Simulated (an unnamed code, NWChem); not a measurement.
Ligand exchange: C2H8OSi + SiH3(InH2) → C2H10Si2 + InH2(OH)

Species: C2H8OSi `CC[SiH2]O`, singlet; SiH3(InH2), singlet; C2H10Si2 `CC[SiH2][SiH3]`, singlet; InH2(OH), singlet. The partners trade OH for SiH3: Si–OH and In–SiH3 bonds give way to Si–SiH3 and In–OH.

Shapes, held fixed at every level: PBE0-D4/def2-TZVP. Flexible molecules stand in one conformer, not always the lowest. Programs: the unnamed code. Electronic energies: no zero-point or thermal term.

```json
{"level": "HF/def2-SVP", "kind": "Hartree–Fock", "ΔE (kJ/mol)": "+97.0", "less CCSD(T)/def2-TZVPP": "+20.1"}
{"level": "r2SCAN-D4/def2-TZVPP", "kind": "meta-GGA", "ΔE (kJ/mol)": "+73.1", "less CCSD(T)/def2-TZVPP": "-3.8"}
{"level": "PBE0-D4/def2-TZVPP", "kind": "global hybrid", "ΔE (kJ/mol)": "+74.5", "less CCSD(T)/def2-TZVPP": "-2.4"}
{"level": "r2SCAN0-D4/def2-TZVPP", "kind": "global hybrid", "ΔE (kJ/mol)": "+82.4", "less CCSD(T)/def2-TZVPP": "+5.5"}
{"level": "wB97M-V/def2-TZVPP", "kind": "range-separated hybrid", "ΔE (kJ/mol)": "+83.0", "less CCSD(T)/def2-TZVPP": "+6.1"}
{"level": "B2PLYP/def2-TZVPP", "kind": "double hybrid", "ΔE (kJ/mol)": "+78.2", "less CCSD(T)/def2-TZVPP": "+1.3"}
{"level": "MP2/def2-SVP", "kind": "perturbation theory", "ΔE (kJ/mol)": "+70.3", "less CCSD(T)/def2-TZVPP": "-6.6"}
{"level": "CCSD(T)/def2-TZVPP", "kind": "coupled cluster or CI", "ΔE (kJ/mol)": "+76.9", "less CCSD(T)/def2-TZVPP": "0.0"}
```

The highest level, CCSD(T)/def2-TZVPP, gives ΔE = +76.9 kJ/mol; the levels span +70.3 to +97.0. The column of differences is taken from that level and isn't an error. No measured value is set beside it here. For atoms past krypton def2 sets carry core potentials with scalar relativity. Outer-core shells of In are correlated, in sets that cover them unevenly.

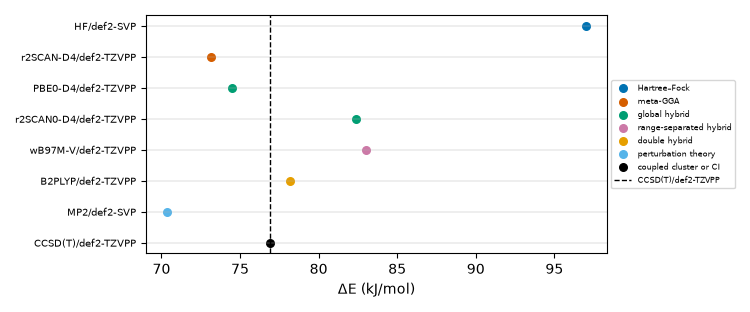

The values of the table, level by level.

Cost: PBE0-D4/def2-TZVPP single point in the unnamed code (4 runs), 0.96 to 3.5 s each on 2 to 4 threads; PBE0-D4/def2-TZVP vibrational analysis in the unnamed code (3 runs), 24 s to 3.1 min each on 2 to 4 threads. This isn't a like-for-like benchmark. Some hosts were shared with other jobs. The unnamed code was a development build.
